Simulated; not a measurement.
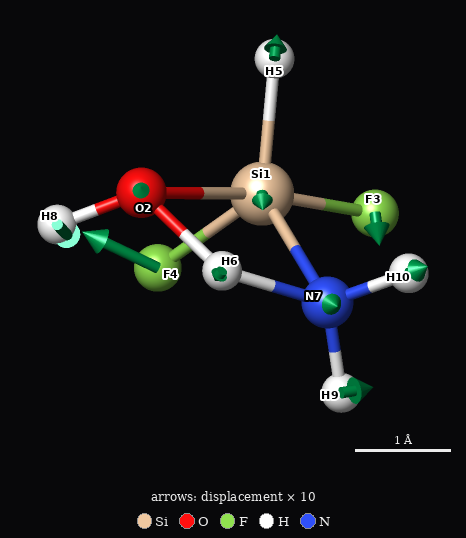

This is a constrained relaxation of SiNH5OF2. The starting structure is drawn; green arrows show the displacements, 10 times their true length. The two geometries are superimposed by the best rigid fit.

The picture is a ball-and-stick view, seen from a free direction.

The reaction that was planned forms Si1–N7, O2–H6 and breaks Si1–O2, H6–N7 (atoms numbered from 1 in input order).

Theory: RKS PBE0-D4/def2-SVP.

The input:
```yaml
crystal:
  periodic: [false, false, false]
  atoms:
    - {symbol: Si, position_ang: [0.487500, 0.640500, 0.205500]}
    - {symbol: O, position_ang: [0.913000, -1.174200, -0.420600]}
    - {symbol: F, position_ang: [-0.131300, 2.080000, 0.688000]}
    - {symbol: F, position_ang: [0.812700, 0.159700, 1.706000]}
    - {symbol: H, position_ang: [1.415700, 1.137800, -0.771900]}
    - {symbol: H, position_ang: [-0.308900, -1.103200, -0.522400]}
    - {symbol: N, position_ang: [-1.102500, -0.098300, -0.327300]}
    - {symbol: H, position_ang: [1.251300, -1.816700, 0.202500]}
    - {symbol: H, position_ang: [-1.818800, -0.145900, 0.386900]}
    - {symbol: H, position_ang: [-1.518700, 0.320200, -1.146700]}
basis:
  gaussian: {orbitals: def2-SVP}
hamiltonian: {xc: pbe0, dispersion: d4}
relax: {f_tol: 0.04, max_steps: 150, escape_saddle: false, constraints: [{distance: [0, 6]}, {distance: [1, 5]}, {distance: [0, 1]}, {distance: [5, 6]}]}
```

Command:
```bash
dft run in.yaml --threads 4 --pin off --events-out ev --progress --plain --max-ram 9574MiB
```

What happened in the run?

F4 moves most after the best rigid fit: 0.092 Å. Largest moves by element: F 0.092 Å, H 0.074 Å, N 0.026 Å, Si 0.024 Å, O 0.016 Å. Some distances before and after: Si1–H5 1.437 → 1.477 Å, Si1–F4 1.609 → 1.634 Å, N7–H10 1.010 → 1.021 Å, O2–H8 0.957 → 0.965 Å. Among the angles between lasting bonds that change: Si1–O2–H8 119.3° → 113.8°, F4–Si1–H5 127.4° → 123.8°, F4–Si1–N7 109.0° → 111.4°. Over 4 geometry steps the energy falls by 5.94 kJ/mol. Largest force component left free by the constraints: 0.68 eV/Å at the start, 0.026 eV/Å at the end. The run took 16 s on 4 threads of AMD EPYC (shared host).
